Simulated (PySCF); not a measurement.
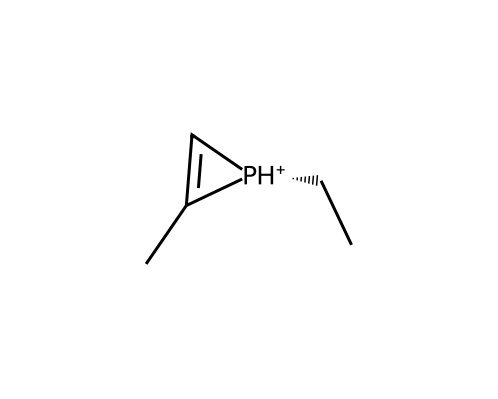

The drawing above gives the connectivity. State: charge +1, singlet. The computed structure is the end point of a GFN2-xTB optimisation. No frequency run is at hand to confirm it as a minimum.

What does the molecule look like in three dimensions?

Formula C5H10P(+). SMILES: `CC[P@H+]1C=C1C`. Independent rings (smallest set): 1 of 3 members. Among its groups: alkene. The point group is C1. Coordination, clear cases only: 3 C tetrahedral.

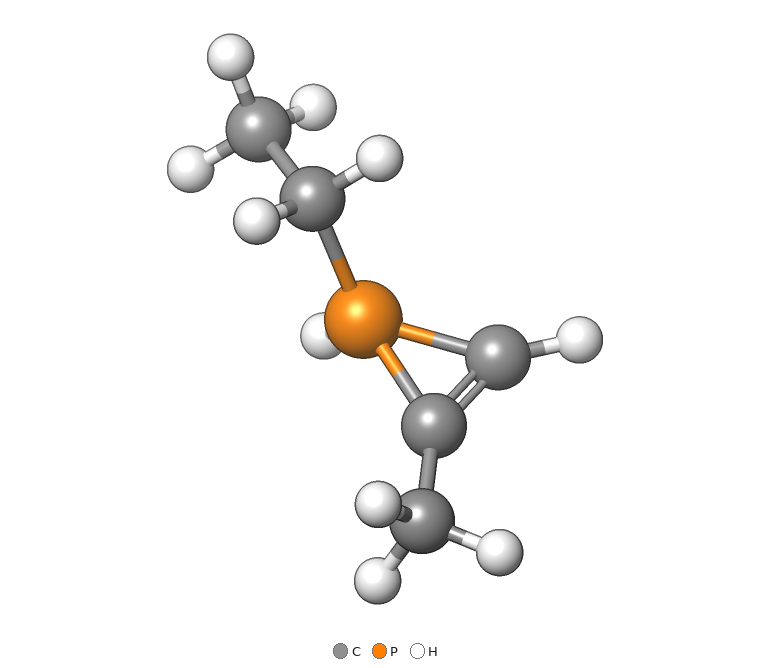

The B3LYP/pcJ-1 indirect spin-spin coupling run behind this (16 atoms in its input) took 97 s of wall time on one thread of Arm Neoverse N1, with a peak memory of 1.1 GiB. The host was shared, so the time is rough.
